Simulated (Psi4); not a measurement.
# Energy and gradient calculation of BOF

System: BOF.
Method: PBE0/def2-SVPD, RKS (Psi4 1.11).

The geometry comes from this level: PBE0-D4/def2-TZVP.

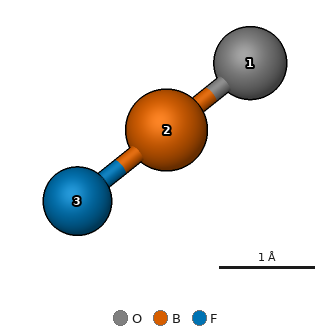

Fig. 1: The structure as given in the input (ball-and-stick view, seen at an oblique angle; atoms are numbered from 1 in the order of the input). Bond lengths as drawn: B–F 1.28 Å and B–O 1.21 Å.

**The input (run.py)**
```python
import psi4

psi4.set_memory(1600000000)
psi4.set_num_threads(1)
psi4.set_output_file('psi4.out', False)

mol = psi4.geometry("""
0 1
O      0.983100    -0.565100     0.479900
B      0.020300    -0.011600     0.009900
F     -1.003400     0.576800    -0.489800
symmetry c1
""")

psi4.set_options(dict(basis='def2-SVPD', scf_type='df', guess='sadno'))

energy_value = psi4.gradient("PBE0", molecule=mol)
print('gradient / Eh bohr^-1')
print(energy_value.np.round(6))
```

Run on 1 thread of AMD EPYC (Zen 3), 24 GiB of memory available, shared host.

Launched with:
```bash
python run.py
```

**The program's output**
```
Psi4 1.11 release

gradient() will perform analytic gradient computation.

   => Loading Basis Set <=

    Name: DEF2-SVPD
    Role: ORBITAL
    Keyword: BASIS

         ---------------------------------------------------------
                                   SCF
                              RKS Reference
                        1 Threads,   1525 MiB Core
         ---------------------------------------------------------

  ==> Geometry <==

    Molecular point group: c1
    Full point group: C1

    Geometry (in Angstrom), charge = 0, multiplicity = 1:

       Center              X                  Y                   Z               Mass
    ------------   -----------------  -----------------  -----------------  -----------------
         O            0.000039578204    -0.000002129616     1.316131406534    15.994914619570
         B            0.000039578204    -0.000002129616     0.110210144594    11.009305360000
         F           -0.000056256230     0.000003027024    -1.171927262547    18.998403162730

  Running in c1 symmetry.

  Rotational constants: A = 933332776.82086  B =      0.31257  C =      0.31257 [cm^-1]
  Rotational constants: A = 27980612729509.00000  B =   9370.53045  C =   9370.53045 [MHz]
  Nuclear repulsion =   51.438950129702292

  Charge       = 0
  Multiplicity = 1
  Electrons    = 22
  Nalpha       = 11
  Nbeta        = 11

  ==> Algorithm <==

  SCF Algorithm Type is DF.
  DIIS enabled.
  MOM disabled.
  Fractional occupation disabled.
  Guess Type is SADNO.
  Energy threshold   = 1.00e-08
  Density threshold  = 1.00e-08
  Integral threshold = 1.00e-12

  ==> Primary Basis <==

  Basis Set: DEF2-SVPD
    Blend: DEF2-SVPD
    Number of shells: 26
    Number of basis functions: 66
    Number of Cartesian functions: 72
    Spherical Harmonics?: true
    Max angular momentum: 2

  ==> DFT Potential <==

   => LibXC <=

    Version 7.1.2

   => Composite Functional: PBE0 <=

    PBE0 Hyb-GGA Exchange-Correlation Functional

    Deriv               =              1
    GGA                 =           TRUE
    Meta                =          FALSE

    Exchange Hybrid     =           TRUE
    MP2 Hybrid          =          FALSE

   => Exchange Functionals <=

    0.7500   Perdew, Burke & Ernzerhof

   => Exact (HF) Exchange <=

    0.2500               HF

   => Correlation Functionals <=

    1.0000   Perdew, Burke & Ernzerhof

   => LibXC Density Thresholds  <==

    XC_HYB_GGA_XC_PBEH:  1.00E-15

   => Molecular Quadrature <=

    Radial Scheme          =       TREUTLER
    Pruning Scheme         =           NONE
    Nuclear Scheme         =       TREUTLER

    Blocking Scheme        =         OCTREE
    BS radius alpha        =              1
    Pruning alpha          =              1
    Radial Points          =             75
    Spherical Points       =            302
    Total Points           =          66274
    Total Blocks           =            567
    Max Points             =            256
    Max Functions          =             65
    Weights Tolerance      =       1.00E-15

   => Loading Basis Set <=

    Name: (DEF2-SVPD AUX)
    Role: JKFIT
    Keyword: DF_BASIS_SCF

  ==> Integral Setup <==

  DFHelper Memory: AOs need 0.009 GiB; user supplied 0.999 GiB.
  SCF_SUBTYPE=INCORE selected. In-core MEM_DF algorithm will be used.
  Using in-core AOs.

  ==> MemDFJK: Density-Fitted J/K Matrices <==

    J tasked:                   Yes
    K tasked:                   Yes
    wK tasked:                   No
    Memory [MiB]:              1022
    Algorithm:                 Core
    Schwarz Cutoff:           1E-12
    Mask sparsity (%):       0.1377
    Fitting Condition:        1E-10

   => Auxiliary Basis Set <=

  Basis Set: (DEF2-SVPD AUX)
    Blend: DEF2-UNIVERSAL-JKFIT
    Number of shells: 75
    Number of basis functions: 229
    Number of Cartesian functions: 275
    Spherical Harmonics?: true
    Max angular momentum: 4

  Cached 100.0% of DFT collocation blocks in 0.119 [GiB].

  Minimum eigenvalue in the overlap matrix is 4.7525429133E-04.
  Reciprocal condition number of the overlap matrix is 8.4307787049E-05.
    Using symmetric orthogonalization.

  ==> Pre-Iterations <==

   -------------------------------------------------------
    Irrep   Nso     Nmo     Nalpha   Nbeta   Ndocc  Nsocc
   -------------------------------------------------------
     A         66      66      11      11      11       0
   -------------------------------------------------------
    Total      66      66      11      11      11       0
   -------------------------------------------------------

  ==> Iterations <==

                           Total Energy        Delta E     RMS |[F,P]|

   @DF-RKS iter   1:  -199.09404721213406   -1.99094e+02   2.05730e-02 ADIIS/DIIS
   @DF-RKS iter   2:  -199.25662410842381   -1.62577e-01   1.49037e-02 ADIIS/DIIS
   @DF-RKS iter   3:  -199.44604734094642   -1.89423e-01   1.09831e-02 ADIIS/DIIS
   @DF-RKS iter   4:  -199.64545787355371   -1.99411e-01   1.89718e-03 ADIIS/DIIS
   @DF-RKS iter   5:  -199.65069053133055   -5.23266e-03   7.34544e-04 ADIIS/DIIS
   @DF-RKS iter   6:  -199.65143308686285   -7.42556e-04   1.44731e-04 ADIIS/DIIS
   @DF-RKS iter   7:  -199.65146176590059   -2.86790e-05   1.66776e-05 DIIS
   @DF-RKS iter   8:  -199.65146226313030   -4.97230e-07   4.99007e-07 DIIS
   @DF-RKS iter   9:  -199.65146226362552   -4.95220e-10   1.68732e-07 DIIS
   @DF-RKS iter  10:  -199.65146226367654   -5.10170e-11   1.91506e-08 DIIS
   @DF-RKS iter  11:  -199.65146226367713   -5.96856e-13   1.14504e-09 DIIS
  Energy and wave function converged.

  ==> Post-Iterations <==

   Electrons on quadrature grid:
      Ntotal   =   22.0000016765 ; deviation = 1.677e-06

    Orbital Energies [Eh]
    ---------------------

    Doubly Occupied:

       1A    -24.871473     2A    -19.228288     3A     -6.906584
       4A     -1.318049     5A     -1.021395     6A     -0.641755
       7A     -0.558641     8A     -0.558641     9A     -0.452312
      10A     -0.384135    11A     -0.384135

    Virtual:

      12A     -0.027754    13A      0.046683    14A      0.046683
      15A      0.090444    16A      0.111363    17A      0.116600
      18A      0.116600    19A      0.146723    20A      0.156351
      21A      0.156351    22A      0.183323    23A      0.183323
      24A      0.242609    25A      0.347533    26A      0.347533
      27A      0.352785    28A      0.403512    29A      0.403512
      30A      0.406702    31A      0.505978    32A      0.518369
      33A      0.518369    34A      0.552632    35A      0.596990
      36A      0.596990    37A      0.664401    38A      0.664401
      39A      0.696044    40A      0.880718    41A      0.880718
      42A      0.898175    43A      1.049597    44A      1.213699
      45A      1.213699    46A      1.220445    47A      1.220445
      48A      1.447039    49A      1.453224    50A      1.453224
      51A      1.546074    52A      1.612015    53A      1.612015
      54A      1.762152    55A      1.953204    56A      2.393466
      57A      2.831724    58A      2.831728    59A      3.034632
      60A      3.034632    61A      3.244172    62A      3.244179
      63A      3.598926    64A      3.598926    65A      3.733450
      66A      4.163107

    Final Occupation by Irrep:
              A
    DOCC [    11 ]
    NA   [    11 ]
    NB   [    11 ]

  @DF-RKS Final Energy:  -199.65146226367713

   => Energetics <=

    Nuclear Repulsion Energy =             51.4389501297022917
    One-Electron Energy =                -377.1552872090677511
    Two-Electron Energy =                 143.4137187059563985
    DFT Exchange-Correlation Energy =     -17.3488438902680500
    Empirical Dispersion Energy =           0.0000000000000000
    VV10 Nonlocal Energy =                  0.0000000000000000
    Total Energy =                       -199.6514622636771321

Computation Completed

Properties will be evaluated at   0.000000,   0.000000,   0.000000 [a0]

Properties computed using the SCF density matrix

 Multipole Moments:

 ------------------------------------------------------------------------------------
     Multipole            Electronic (a.u.)      Nuclear  (a.u.)        Total (a.u.)
 ------------------------------------------------------------------------------------

 L = 1.  Multiply by 2.5417464519 to convert [e a0] to [Debye]
 Dipole X            :          0.0000209            0.0000155            0.0000364
 Dipole Y            :         -0.0000011           -0.0000008           -0.0000020
 Dipole Z            :         -1.8542480            1.0067641           -0.8474839
 Magnitude           :                                                    0.8474839

 ------------------------------------------------------------------------------------

	total time  =          2 seconds =       0.03 minutes

         ------------------------------------------------------------
                                   SCF GRAD
         ------------------------------------------------------------

  ==> Geometry <==

    Molecular point group: c1
    Full point group: C1

    Geometry (in Angstrom), charge = 0, multiplicity = 1:

       Center              X                  Y                   Z               Mass
    ------------   -----------------  -----------------  -----------------  -----------------
         O            0.000039578204    -0.000002129616     1.316131406534    15.994914619570
         B            0.000039578204    -0.000002129616     0.110210144594    11.009305360000
         F           -0.000056256230     0.000003027024    -1.171927262547    18.998403162730

  Nuclear repulsion =   51.438950129702292

  ==> Basis Set <==

  Basis Set: DEF2-SVPD
    Blend: DEF2-SVPD
    Number of shells: 26
    Number of basis functions: 66
    Number of Cartesian functions: 72
    Spherical Harmonics?: true
    Max angular momentum: 2

  ==> DFJKGrad: Density-Fitted SCF Gradients <==

    Gradient:                    1
    J tasked:                  Yes
    K tasked:                  Yes
    wK tasked:                  No
    Integrals threads:           1
    Memory [MiB]:             1144
    Schwarz Cutoff:          1E-12
    Fitting Condition:       1E-10

   => Auxiliary Basis Set <=

  Basis Set: (DEF2-SVPD AUX)
    Blend: DEF2-UNIVERSAL-JKFIT
    Number of shells: 75
    Number of basis functions: 229
    Number of Cartesian functions: 275
    Spherical Harmonics?: true
    Max angular momentum: 4

  ==> DFT Potential <==

   => LibXC <=

    Version 7.1.2

   => Composite Functional: PBE0 <=

    PBE0 Hyb-GGA Exchange-Correlation Functional

    Deriv               =              1
    GGA                 =           TRUE
    Meta                =          FALSE

    Exchange Hybrid     =           TRUE
    MP2 Hybrid          =          FALSE

   => Exchange Functionals <=

    0.7500   Perdew, Burke & Ernzerhof

   => Exact (HF) Exchange <=

    0.2500               HF

   => Correlation Functionals <=

    1.0000   Perdew, Burke & Ernzerhof

   => LibXC Density Thresholds  <==

    XC_HYB_GGA_XC_PBEH:  1.00E-15

   => Molecular Quadrature <=

    Radial Scheme          =       TREUTLER
    Pruning Scheme         =           NONE
    Nuclear Scheme         =       TREUTLER

    Blocking Scheme        =         OCTREE
    BS radius alpha        =              1
    Pruning alpha          =              1
    Radial Points          =             75
    Spherical Points       =            302
    Total Points           =          66274
    Total Blocks           =            567
    Max Points             =            256
    Max Functions          =             65
    Weights Tolerance      =       1.00E-15

  -Total Gradient:
     Atom            X                  Y                   Z
    ------   -----------------  -----------------  -----------------
       1       -0.000003716962     0.000000200002    -0.001788397956
       2        0.000006938175    -0.000000373328    -0.002437831733
       3       -0.000003207669     0.000000172598     0.004228800820

	total time  =          1 seconds =       0.02 minutes
```

**Standard output**
```
gradient / Eh bohr^-1
[[-4.000e-06  0.000e+00 -1.788e-03]
 [ 7.000e-06 -0.000e+00 -2.438e-03]
 [-3.000e-06  0.000e+00  4.229e-03]]
```

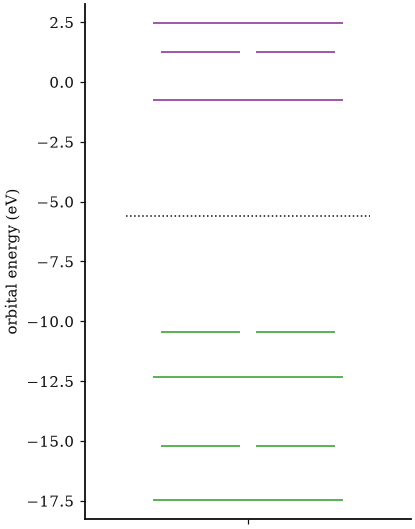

Fig. 2: Orbital energies near the frontier; the dotted line parts filled from empty levels, and levels within 0.02 eV of each other stand side by side. Highest filled −10.45 eV, lowest empty −0.76 eV, 9.69 eV apart.

**Key numbers**

```csv
quantity,value
outcome,converged
total energy,−199.651462 hartree
basis functions,66
largest force,0.217 eV/Å
HOMO,−10.45 eV
LUMO,−0.76 eV
dipole moment,2.15 D
wall time,3.9 s
peak memory,0.32 GiB
```
